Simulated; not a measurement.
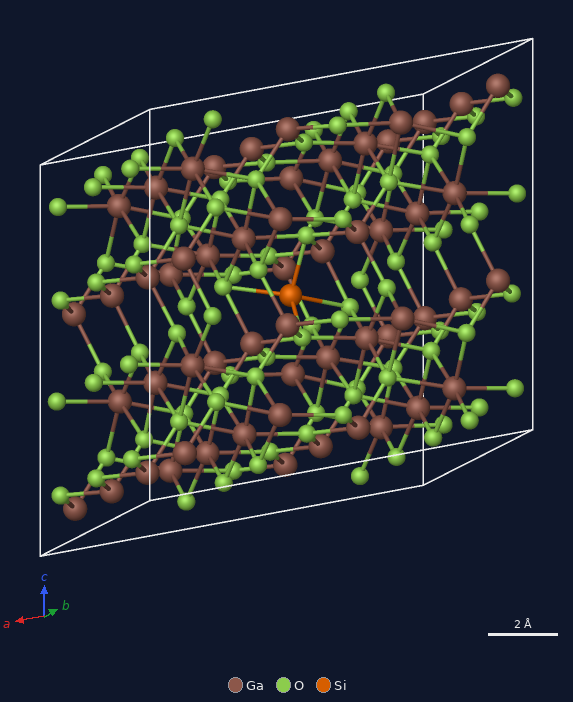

The starting structure (ball-and-stick view of the cell of the calculation, seen at an oblique angle). An atom can appear more than once, as a periodic image.

**Geometry relaxation, with input and output: Ga₄₈O₇₂Si (part 1 of 3)**

Ga₄₈O₇₂Si (defect cell, 121 atoms in the cell), computed with DFT, PBEsol, PAW, plane waves.

### Input file
```yaml
crystal:
  lattice:
    - [12.277475, 0.000000, 0.000875]
    - [0.000000, 9.141769, 0.000000]
    - [-2.757181, 0.000000, 11.289146]
  atoms:
    - { symbol: Ga, position: [0.407946, 0.167978, 0.102299] }
    - { symbol: Ga, position: [0.409232, 0.165670, 0.605062] }
    - { symbol: Ga, position: [0.411208, 0.501608, 0.103395] }
    - { symbol: Ga, position: [0.405485, 0.499215, 0.600831] }
    - { symbol: Ga, position: [0.408515, 0.835417, 0.102523] }
    - { symbol: Ga, position: [0.410295, 0.832266, 0.603436] }
    - { symbol: Ga, position: [0.159055, 0.168804, 0.153443] }
    - { symbol: Ga, position: [0.158593, 0.169860, 0.656708] }
    - { symbol: Ga, position: [0.156503, 0.499548, 0.155437] }
    - { symbol: Ga, position: [0.158600, 0.499125, 0.652747] }
    - { symbol: Ga, position: [0.157823, 0.834881, 0.158061] }
    - { symbol: Ga, position: [0.157629, 0.836834, 0.656572] }
    - { symbol: Ga, position: [0.091482, 0.002304, 0.397188] }
    - { symbol: Ga, position: [0.090774, 0.998950, 0.895813] }
    - { symbol: Ga, position: [0.090958, 0.332792, 0.396584] }
    - { symbol: Ga, position: [0.091982, 0.335418, 0.897556] }
    - { symbol: Ga, position: [0.092111, 0.665302, 0.397532] }
    - { symbol: Ga, position: [0.090414, 0.666309, 0.896522] }
    - { symbol: Ga, position: [0.909186, 0.002041, 0.104678] }
    - { symbol: Ga, position: [0.911194, 0.998246, 0.602754] }
    - { symbol: Ga, position: [0.908957, 0.334883, 0.101824] }
    - { symbol: Ga, position: [0.908038, 0.334849, 0.601932] }
    - { symbol: Ga, position: [0.910661, 0.665923, 0.102587] }
    - { symbol: Ga, position: [0.909815, 0.666409, 0.601865] }
    - { symbol: Ga, position: [0.660279, 0.999711, 0.157375] }
    - { symbol: Ga, position: [0.658122, 0.995850, 0.658209] }
    - { symbol: Ga, position: [0.658247, 0.330681, 0.154860] }
    - { symbol: Ga, position: [0.657396, 0.332626, 0.659207] }
    - { symbol: Ga, position: [0.657326, 0.664921, 0.154662] }
    - { symbol: Ga, position: [0.659703, 0.667113, 0.655305] }
    - { symbol: Ga, position: [0.339824, 0.997992, 0.345940] }
    - { symbol: Ga, position: [0.344513, 0.999446, 0.847505] }
    - { symbol: Ga, position: [0.344891, 0.334583, 0.341395] }
    - { symbol: Ga, position: [0.339336, 0.336318, 0.843957] }
    - { symbol: Ga, position: [0.339157, 0.668027, 0.342721] }
    - { symbol: Ga, position: [0.341164, 0.664535, 0.840991] }
    - { symbol: Ga, position: [0.591545, 0.166893, 0.396614] }
    - { symbol: Ga, position: [0.593550, 0.167963, 0.897175] }
    - { symbol: Ga, position: [0.590262, 0.503496, 0.397443] }
    - { symbol: Ga, position: [0.590460, 0.499575, 0.895806] }
    - { symbol: Ga, position: [0.592367, 0.833270, 0.398130] }
    - { symbol: Ga, position: [0.592684, 0.836421, 0.898753] }
    - { symbol: Ga, position: [0.839958, 0.167124, 0.342715] }
    - { symbol: Ga, position: [0.841874, 0.165203, 0.843130] }
    - { symbol: Ga, position: [0.842470, 0.500144, 0.343620] }
    - { symbol: Ga, position: [0.841129, 0.501960, 0.842095] }
    - { symbol: Ga, position: [0.841108, 0.833051, 0.340407] }
    - { symbol: Ga, position: [0.840508, 0.833510, 0.843196] }
    - { symbol: O, position: [0.337602, 0.162893, 0.446296] }
    - { symbol: O, position: [0.333291, 0.166727, 0.945137] }
    - { symbol: O, position: [0.333893, 0.497505, 0.445449] }
    - { symbol: O, position: [0.337926, 0.501190, 0.946341] }
    - { symbol: O, position: [0.333555, 0.833113, 0.446331] }
    - { symbol: O, position: [0.334806, 0.830467, 0.946049] }
    - { symbol: O, position: [0.327227, 0.166338, 0.220633] }
    - { symbol: O, position: [0.329740, 0.165234, 0.719059] }
    - { symbol: O, position: [0.324919, 0.498142, 0.218151] }
    - { symbol: O, position: [0.327317, 0.500126, 0.718389] }
    - { symbol: O, position: [0.329965, 0.827486, 0.217412] }
    - { symbol: O, position: [0.327841, 0.831364, 0.716671] }
    - { symbol: O, position: [0.003642, 0.165120, 0.372524] }
    - { symbol: O, position: [0.000754, 0.165214, 0.869231] }
    - { symbol: O, position: [0.002938, 0.499521, 0.372652] }
    - { symbol: O, position: [0.004336, 0.496798, 0.873371] }
    - { symbol: O, position: [0.006223, 0.830587, 0.373323] }
    - { symbol: O, position: [0.002503, 0.830429, 0.872925] }
    - { symbol: O, position: [0.164829, 0.999389, 0.053499] }
    - { symbol: O, position: [0.165753, 0.002567, 0.554148] }
    - { symbol: O, position: [0.164557, 0.332061, 0.055272] }
    - { symbol: O, position: [0.165507, 0.330539, 0.555136] }
    - { symbol: O, position: [0.164871, 0.666802, 0.057226] }
    - { symbol: O, position: [0.166108, 0.667402, 0.555859] }
    - { symbol: O, position: [0.836648, 0.001418, 0.441922] }
    - { symbol: O, position: [0.836488, 0.003004, 0.944596] }
    - { symbol: O, position: [0.834784, 0.332389, 0.443070] }
    - { symbol: O, position: [0.834559, 0.331536, 0.941144] }
    - { symbol: O, position: [0.833835, 0.667983, 0.444342] }
    - { symbol: O, position: [0.839231, 0.667522, 0.944865] }
    - { symbol: O, position: [0.173150, 0.999306, 0.279085] }
    - { symbol: O, position: [0.172158, 0.000356, 0.778998] }
    - { symbol: O, position: [0.173800, 0.335788, 0.283418] }
    - { symbol: O, position: [0.173058, 0.331483, 0.780359] }
    - { symbol: O, position: [0.170601, 0.668641, 0.279624] }
    - { symbol: O, position: [0.172843, 0.665950, 0.782455] }
    - { symbol: O, position: [0.825043, 0.993160, 0.221304] }
    - { symbol: O, position: [0.827979, 0.998722, 0.718313] }
    - { symbol: O, position: [0.824344, 0.335221, 0.218973] }
    - { symbol: O, position: [0.828354, 0.333203, 0.719501] }
    - { symbol: O, position: [0.828226, 0.667347, 0.217902] }
    - { symbol: O, position: [0.829234, 0.668979, 0.719819] }
    - { symbol: O, position: [0.495321, 0.999818, 0.127282] }
    - { symbol: O, position: [0.496204, 0.999951, 0.628196] }
    - { symbol: O, position: [0.496154, 0.335515, 0.128217] }
    - { symbol: O, position: [0.499455, 0.335939, 0.629035] }
    - { symbol: O, position: [0.494151, 0.665936, 0.126916] }
    - { symbol: O, position: [0.497190, 0.671369, 0.633403] }
    - { symbol: O, position: [0.504323, 0.001646, 0.372600] }
    - { symbol: O, position: [0.508809, 0.997573, 0.870420] }
    - { symbol: O, position: [0.504725, 0.334190, 0.372490] }
    - { symbol: O, position: [0.503848, 0.331149, 0.869155] }
    - { symbol: O, position: [0.506492, 0.666682, 0.374595] }
    - { symbol: O, position: [0.502471, 0.667550, 0.872420] }
    - { symbol: O, position: [0.665343, 0.164116, 0.055749] }
    - { symbol: O, position: [0.665111, 0.166942, 0.554189] }
    - { symbol: O, position: [0.664336, 0.502075, 0.055453] }
    - { symbol: O, position: [0.665981, 0.502506, 0.557081] }
    - { symbol: O, position: [0.668108, 0.827901, 0.055429] }
    - { symbol: O, position: [0.668473, 0.833552, 0.553373] }
    - { symbol: O, position: [0.670348, 0.162668, 0.281593] }
    - { symbol: O, position: [0.677160, 0.163998, 0.781571] }
    - { symbol: O, position: [0.673711, 0.501645, 0.280254] }
    - { symbol: O, position: [0.673601, 0.503359, 0.781283] }
    - { symbol: O, position: [0.675935, 0.831328, 0.282669] }
    - { symbol: O, position: [0.674218, 0.830707, 0.786293] }
    - { symbol: O, position: [0.996548, 0.174077, 0.129700] }
    - { symbol: O, position: [0.993784, 0.165047, 0.629153] }
    - { symbol: O, position: [0.995564, 0.496686, 0.127697] }
    - { symbol: O, position: [0.996867, 0.501421, 0.627851] }
    - { symbol: O, position: [0.998950, 0.833335, 0.129354] }
    - { symbol: O, position: [0.993223, 0.832473, 0.626276] }
    - { symbol: Si, position: [0.502291, 0.545973, 0.499015] }
  symmetry: { detect: false }
kpoints:
  mp_grid: { grid: [1, 1, 1], shift: [0.25, 0.25, 0.25] }
hamiltonian:
  xc: pbesol
scf:
  occupations: { method: fermi_dirac, width: 0.01 }
relax:
  f_tol: 0.03
  max_steps: 80
  escape_saddle: false
  adjacent_minimum: "off"
output:
  forces: true
  eigenvalues: true
  populations: true
```

Hardware: 1 × NVIDIA H100 80GB HBM3, 4 threads of AMD EPYC, 45 GiB of memory available, shared host.

Launched with:
```bash
dft run in.yaml --threads 4 --pin off --max-ram 42750MiB --runs-dir r --events-out ev --progress --plain --backend cuda --devices 0, --max-vram 37GiB
```

### Log
```
Pseudopotentials: kind: paw
Functional definition: PBEsol
  exchange = pbesol_x
  correlation = pbesol_c
Crystal: 121 atoms, lattice volume = 1267.091 Å³
Basis set: ecut = 420 eV, 24771 PW (Γ), exchange–correlation on 180×128×160 points (8 copies of the dense FFT grid, shifted against one another)
Bands: 651, of which v1, the nominal top of the filled ones, is band 530 counted from 1 (529 counted from 0)
Symmetry: 1 space group operations
k-points: 1
Non-local potential: Ga, projectors of the file, l = 0: 2, l = 1: 2, l = 2: 3, l = 3: 1
Non-local potential: O, projectors of the file, l = 0: 2, l = 1: 2, l = 2: 1
Non-local potential: Si, projectors of the file, l = 0: 2, l = 1: 2, l = 2: 2
PAW form: soft (Blöchl's): semilocal exchange-correlation on the pseudo side does not see the compensation charge
PAW frozen core: Ga, regenerated for the run's functional, and the local potential with it (the file was generated under x = pbe(κ = 0.804, μ = 0.2195149727645171), c = pbe(β = 0.06672455060314922))
PAW frozen core: O, regenerated for the run's functional, and the local potential with it (the file was generated under x = pbe(κ = 0.804, μ = 0.2195149727645171), c = pbe(β = 0.06672455060314922))
PAW frozen core: Si, regenerated for the run's functional, and the local potential with it (the file was generated under x = pbe(κ = 0.804, μ = 0.2195149727645171), c = pbe(β = 0.06672455060314922))
PAW one-centre angular grid: Ga, 590 points (default); XC on 64 Gauss nodes
PAW one-centre angular grid: O, 110 points (default); XC on 64 Gauss nodes
PAW one-centre angular grid: Si, 110 points (default); XC on 64 Gauss nodes
Initial density: superposition of atomic densities (neutral atoms: chi_scale 0, normalization atom), corrected by the library's trained network
Initial wavefunctions: pseudopotential atomic-orbital guess
Functional: x = pbesol(κ = 0.804, μ = 0.12345679012345678), c = pbesol(β = 0.046)
SCF iter   1: F=—  HF=-220708.950070 eV  |F-HF|=—  |Δ(HF+E_count)|=         —  Δρ=1.86e-2  dr2=5.36e0  ethr=1.77e-3  ⟨swp⟩=6.0  Hψ=2790  notcnv=0  defer=37
preconditioner: auto → LDOS  [insulator: Δε(μ)=0.074 eV  Ē_g=17.481 eV  σ=0.010 eV  W_gap=0.95  n_scr=390 (ndim 8)  ℏωp=34.0 eV  f_vac=0.013  D(μ)=9.64/eV (n_scr^D=34)  ε∞_Penn≈4.8  β→1.0]
SCF iter   2: F=—  HF=-220709.452281 eV  |F-HF|=—  |Δ(HF+E_count)|=   5.02e-1  Δρ=2.25e-2  dr2=5.34e0  ethr=5.06e-4  ⟨swp⟩=2.0  Hψ=1279  notcnv=0  defer=116
preconditioner: auto → Resta (q_TF=auto, 2.648 Å⁻¹)  ε∞=4.7  [insulator: Δε(μ)=0.207 eV  Ē_g=17.566 eV  σ=0.010 eV  W_gap=1.00  n_scr=390 (ndim 8)  ℏωp=34.0 eV  f_vac=0.009  D(μ)=0.01/eV (n_scr^D=0)  ε∞_Penn≈4.7  β→0.5]
SCF iter   3: F=—  HF=-220708.206606 eV  |F-HF|=—  |Δ(HF+E_count)|=    1.25e0  Δρ=6.83e-3  dr2=9.86e-1  ethr=5.04e-4  ⟨swp⟩=2.0  Hψ=1050  notcnv=0  defer=116
SCF iter   4: F=—  HF=-220708.106588 eV  |F-HF|=—  |Δ(HF+E_count)|=   1.00e-1  Δρ=4.18e-3  dr2=4.38e-1  ethr=9.30e-5  ⟨swp⟩=2.0  Hψ=753  notcnv=0  defer=116
SCF iter   5: F=—  HF=-220708.341138 eV  |F-HF|=—  |Δ(HF+E_count)|=   2.35e-1  Δρ=1.07e-2  dr2=3.72e0  ethr=4.13e-5  ⟨swp⟩=3.0  Hψ=1074  notcnv=0  defer=116  recentre
SCF iter   6: F=—  HF=-220708.161409 eV  |F-HF|=—  |Δ(HF+E_count)|=   1.80e-1  Δρ=8.63e-3  dr2=2.57e0  ethr=4.13e-5  ⟨swp⟩=2.0  Hψ=755  notcnv=0  defer=116
SCF iter   7: F=—  HF=-220708.086732 eV  |F-HF|=—  |Δ(HF+E_count)|=   7.47e-2  Δρ=1.44e-3  dr2=7.12e-2  ethr=4.13e-5  ⟨swp⟩=2.0  Hψ=758  notcnv=0  defer=116
SCF iter   8: F=—  HF=-220708.087900 eV  |F-HF|=—  |Δ(HF+E_count)|=   1.17e-3  Δρ=1.12e-3  dr2=4.19e-2  ethr=6.72e-6  ⟨swp⟩=1.0  Hψ=535  notcnv=0  defer=116
SCF iter   9: F=—  HF=-220708.082928 eV  |F-HF|=—  |Δ(HF+E_count)|=   4.97e-3  Δρ=6.78e-4  dr2=1.54e-2  ethr=3.96e-6  ⟨swp⟩=1.0  Hψ=535  notcnv=0  defer=116
SCF iter  10: F=—  HF=-220708.087304 eV  |F-HF|=—  |Δ(HF+E_count)|=   4.38e-3  Δρ=4.96e-4  dr2=9.17e-3  ethr=1.45e-6  ⟨swp⟩=1.0  Hψ=651  notcnv=0  defer=116
SCF iter  11: F=—  HF=-220708.087236 eV  |F-HF|=—  |Δ(HF+E_count)|=   6.87e-5  Δρ=3.93e-4  dr2=5.72e-3  ethr=8.65e-7  ⟨swp⟩=1.0  Hψ=535  notcnv=0  defer=116
SCF iter  12: F=—  HF=-220708.087125 eV  |F-HF|=—  |Δ(HF+E_count)|=   1.11e-4  Δρ=3.52e-5  dr2=4.46e-5  ethr=5.40e-7  ⟨swp⟩=1.0  Hψ=535  notcnv=0  defer=116
SCF iter  13: F=-220708.087120 eV  HF=-220708.087123 eV  |F-HF|=3.26e-6  |Δ(HF+E_count)|=   1.12e-6  Δρ=1.09e-5  dr2=3.72e-6  ethr=2.12e-9  ⟨swp⟩=11.0  Hψ=3328  notcnv=0
SCF 1 converged in 13 iterations: F = -220708.087120 eV  dr2 = 3.72e-6
  greatest PAW one-centre occupation: 0.998 electrons in one spin orbital (limit 2), on the Ga atom at site 46 (counted from 0), in its partial waves of l = 2
relax step   1: F+E_penalty+E_count = -220708.08712017 eV  Δ(F+E_penalty+E_count) = +0.000e0 eV  max|allowed force component| = 1.265e1 eV/Å  Δτ_max = 0.0000 Å  (13 SCF iters, dr2 threshold 2.25e-5 eV, accepted)
Initial density: handed on by an earlier stage of this run
Initial wavefunctions: those handed on with the density
iter 1 solved again at ethr=1.77e-4 eV; its pass at ethr=3.10e-3 eV (dr2=1.88e0 eV) is discarded
SCF iter   1: F=—  HF=-220713.657883 eV  |F-HF|=—  |Δ(HF+E_count)|=         —  Δρ=1.37e-2  dr2=1.88e0  ethr=1.77e-4  ⟨swp⟩=1.0  Hψ=2273  notcnv=0  defer=110
preconditioner: auto → Resta (q_TF=auto, 2.648 Å⁻¹)  ε∞=4.7  [insulator: Δε(μ)=0.382 eV  Ē_g=17.544 eV  σ=0.010 eV  W_gap=1.00  n_scr=390 (ndim 8)  ℏωp=34.0 eV  f_vac=0.008  D(μ)=0.00/eV (n_scr^D=0)  ε∞_Penn≈4.7]
SCF iter   2: F=—  HF=-220713.252437 eV  |F-HF|=—  |Δ(HF+E_count)|=   4.05e-1  Δρ=6.57e-3  dr2=5.09e-1  ethr=1.77e-4  ⟨swp⟩=4.0  Hψ=1004  notcnv=0  defer=110
SCF iter   3: F=—  HF=-220713.225731 eV  |F-HF|=—  |Δ(HF+E_count)|=   2.67e-2  Δρ=9.34e-3  dr2=2.89e0  ethr=4.80e-5  ⟨swp⟩=3.0  Hψ=1289  notcnv=0  defer=116  recentre
SCF iter   4: F=—  HF=-220713.150235 eV  |F-HF|=—  |Δ(HF+E_count)|=   7.55e-2  Δρ=1.39e-3  dr2=3.06e-2  ethr=4.80e-5  ⟨swp⟩=3.0  Hψ=999  notcnv=0  defer=116
relax step   2: F+E_penalty+E_count = -220713.15247340 eV  Δ(F+E_penalty+E_count) = -5.065e0 eV  max|allowed force component| = 5.033e0 eV/Å  Δτ_max = 0.1945 Å  (9 SCF iters, dr2 threshold 1.00e-4 eV, accepted)
preconditioner: auto → Resta (q_TF=auto, 2.648 Å⁻¹)  ε∞=4.7  [insulator: Δε(μ)=0.397 eV  Ē_g=17.555 eV  σ=0.010 eV  W_gap=1.00  n_scr=390 (ndim 8)  ℏωp=34.0 eV  f_vac=0.008  D(μ)=0.00/eV (n_scr^D=0)  ε∞_Penn≈4.7]
relax step   3: F+E_penalty+E_count = -220715.34547435 eV  Δ(F+E_penalty+E_count) = -2.193e0 eV  max|allowed force component| = 2.991e0 eV/Å  Δτ_max = 0.2000 Å  (6 SCF iters, dr2 threshold 1.00e-4 eV, accepted)
preconditioner: auto → Resta (q_TF=auto, 2.648 Å⁻¹)  ε∞=4.7  [insulator: Δε(μ)=0.523 eV  Ē_g=17.549 eV  σ=0.010 eV  W_gap=1.00  n_scr=390 (ndim 8)  ℏωp=34.0 eV  f_vac=0.008  D(μ)=0.00/eV (n_scr^D=0)  ε∞_Penn≈4.7]
relax step   4: F+E_penalty+E_count = -220716.15303809 eV  Δ(F+E_penalty+E_count) = -8.076e-1 eV  max|allowed force component| = 1.341e0 eV/Å  Δτ_max = 0.1612 Å  (6 SCF iters, dr2 threshold 1.00e-4 eV, accepted)
preconditioner: auto → Resta (q_TF=auto, 2.648 Å⁻¹)  ε∞=4.7  [insulator: Δε(μ)=0.603 eV  Ē_g=17.551 eV  σ=0.010 eV  W_gap=1.00  n_scr=390 (ndim 8)  ℏωp=34.0 eV  f_vac=0.009  D(μ)=0.00/eV (n_scr^D=0)  ε∞_Penn≈4.7]
relax step   5: F+E_penalty+E_count = -220716.71655283 eV  Δ(F+E_penalty+E_count) = -5.635e-1 eV  max|allowed force component| = 1.938e0 eV/Å  Δτ_max = 0.1797 Å  (7 SCF iters, dr2 threshold 1.00e-4 eV, accepted)
preconditioner: auto → Resta (q_TF=auto, 2.648 Å⁻¹)  ε∞=4.7  [insulator: Δε(μ)=0.674 eV  Ē_g=17.545 eV  σ=0.010 eV  W_gap=1.00  n_scr=390 (ndim 8)  ℏωp=34.0 eV  f_vac=0.009  D(μ)=0.00/eV (n_scr^D=0)  ε∞_Penn≈4.7]
relax step   6: F+E_penalty+E_count = -220717.36534027 eV  Δ(F+E_penalty+E_count) = -6.488e-1 eV  max|allowed force component| = 1.638e0 eV/Å  Δτ_max = 0.2000 Å  (6 SCF iters, dr2 threshold 1.00e-4 eV, accepted)
preconditioner: auto → Resta (q_TF=auto, 2.648 Å⁻¹)  ε∞=4.8  [insulator: Δε(μ)=0.700 eV  Ē_g=17.538 eV  σ=0.010 eV  W_gap=1.00  n_scr=390 (ndim 8)  ℏωp=34.0 eV  f_vac=0.009  D(μ)=0.00/eV (n_scr^D=0)  ε∞_Penn≈4.8]
relax step   7: F+E_penalty+E_count = -220717.71957135 eV  Δ(F+E_penalty+E_count) = -3.542e-1 eV  max|allowed force component| = 7.594e-1 eV/Å  Δτ_max = 0.1926 Å  (6 SCF iters, dr2 threshold 1.00e-4 eV, accepted)
preconditioner: auto → Resta (q_TF=auto, 2.648 Å⁻¹)  ε∞=4.7  [insulator: Δε(μ)=0.694 eV  Ē_g=17.556 eV  σ=0.010 eV  W_gap=1.00  n_scr=390 (ndim 8)  ℏωp=34.0 eV  f_vac=0.009  D(μ)=0.00/eV (n_scr^D=0)  ε∞_Penn≈4.7]
```

Cost: the PBEsol relaxation behind this (121 atoms in its input) took 63 s (wall time) on one NVIDIA H100 GPU, with 4 threads of AMD EPYC 7R13. The machine was shared, so the time is rough. The program was a development build.
